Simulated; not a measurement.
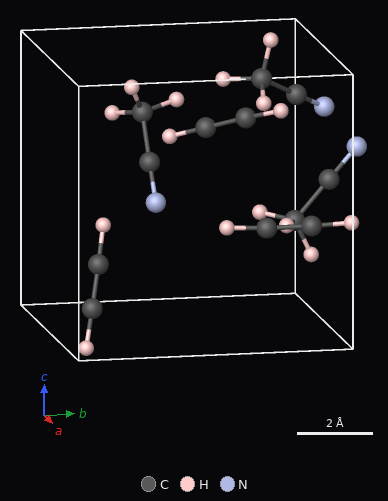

Starting frame of a dynamics run of a periodic cell with 3 C2H2 + 3 CH3CN at 0.788 g/cm³. The picture is a ball-and-stick view of the simulation cell, seen slightly off an axis.

Method: DFT PBE-D3(BJ), scalar-relativistic, plane waves, PAW.

The input:
```yaml
accuracy: low
crystal:
  lattice:
    - [7.511981, 0.0, 0.0]
    - [0.0, 7.511981, 0.0]
    - [0.0, 0.0, 7.511981]
  atoms:
    - { symbol: C, position: [0.13551386, 0.25378086, 0.16473662] }
    - { symbol: C, position: [0.18445448, 0.22095314, 0.01493628] }
    - { symbol: H, position: [0.22363978, 0.19088977, -0.11973337] }
    - { symbol: H, position: [0.08806295, 0.28122119, 0.29718278] }
    - { symbol: C, position: [0.47565724, 0.719367, 0.74797386] }
    - { symbol: C, position: [0.38918948, 0.59197434, 0.70037722] }
    - { symbol: H, position: [0.31637504, 0.47572515, 0.65865544] }
    - { symbol: H, position: [0.55835683, 0.83017543, 0.78568968] }
    - { symbol: C, position: [0.88062547, 0.87433347, 0.4295448] }
    - { symbol: C, position: [0.86299902, 0.71458834, 0.4251193] }
    - { symbol: H, position: [0.84948802, 0.57216834, 0.42944092] }
    - { symbol: H, position: [0.89701979, 1.01620025, 0.43877248] }
    - { symbol: C, position: [0.38671344, 0.91618132, 0.34787133] }
    - { symbol: C, position: [0.35952879, 1.04714207, 0.48651715] }
    - { symbol: "N", position: [0.33718148, 1.15309733, 0.59703094] }
    - { symbol: H, position: [0.36965498, 0.98021344, 0.21764389] }
    - { symbol: H, position: [0.52071133, 0.85916225, 0.35889993] }
    - { symbol: H, position: [0.287282, 0.81010387, 0.36233509] }
    - { symbol: C, position: [0.70547918, 0.29418688, 0.83359443] }
    - { symbol: C, position: [0.81103158, 0.29852775, 0.67263496] }
    - { symbol: "N", position: [0.89432382, 0.30388193, 0.54206607] }
    - { symbol: H, position: [0.65732595, 0.42868484, 0.86423052] }
    - { symbol: H, position: [0.58911221, 0.20880527, 0.81101631] }
    - { symbol: H, position: [0.78513806, 0.23903523, 0.94274384] }
    - { symbol: C, position: [1.02553339, 0.66197214, 1.0055439] }
    - { symbol: C, position: [0.93037155, 0.80857675, 0.92205418] }
    - { symbol: "N", position: [0.85172292, 0.92630196, 0.85683505] }
    - { symbol: H, position: [1.156939, 0.64188886, 0.94287054] }
    - { symbol: H, position: [1.04270174, 0.69132378, 1.14806174] }
    - { symbol: H, position: [0.94809333, 0.53777306, 0.99329072] }
basis:
  ecutwfc: 420.0
kpoints:
  mp_grid: { grid: [1, 1, 1] }
hamiltonian:
  xc: pbe
  dispersion: d3bj
scf:
  occupations: { method: fermi_dirac, width: 0.05 }
  lower_state_search: "off"
md:
  timestep: 0.5
  n_steps: 200
  ensemble: nvt_langevin
  temperature: 400.0
  initial_velocities: maxwell_boltzmann
  seed: 306402
  friction: 0.02
  masses: [{ species: H, mass: 2.014 }]
```

Run as
```bash
dft run input.yaml --threads 1 --pin off --max-ram 3072MiB --backend cpu --events-out ev --progress --plain --runs-dir out
```

Predict how the run goes.

Answer. The mean temperature in the second half is 330 K (standard deviation 34 K). The potential energy still changes at the end, so equilibrium isn't shown. The potential energy in the second half lies on average 39.2 meV per atom above the first frame. Root-mean-square distances from the starting positions over the second half, with the common drift of all atoms taken out: H 0.51 Å, C 0.33 Å, N 0.31 Å. The heavy atoms stay within a fraction of a molecule's size of their starting places; so short a run doesn't tell a liquid from a solid.

Along the run (each row but the first and the last is the mean over the interval that it begins):

```csv
time (fs),potential energy (meV/atom),T (K)
0.0,0.0,387
10.0,18.2,284
20.0,21.0,289
30.0,30.5,309
40.0,32.8,366
50.0,36.3,316
60.0,33.8,319
70.0,38.0,322
80.0,37.6,375
90.0,49.7,320
100.0,50.3,287
```

The paths of the atoms:

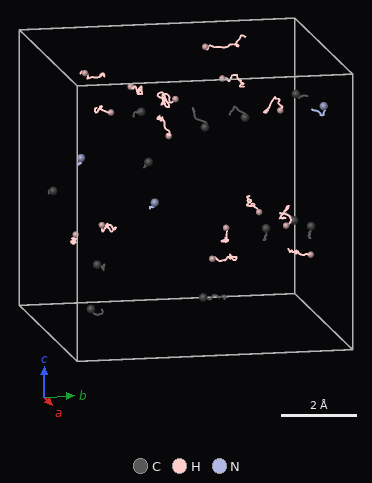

Limits of the set-up: the program's low-accuracy preset was used; masses were changed (H 2.014 u), which shifts the vibrations; the periodic images lie only 7.5 Å apart, so the values are limited by the cell's size.

The run took 18 min on 1 thread of AMD EPYC (Zen 3) (shared host), peak memory 0.47 GiB.
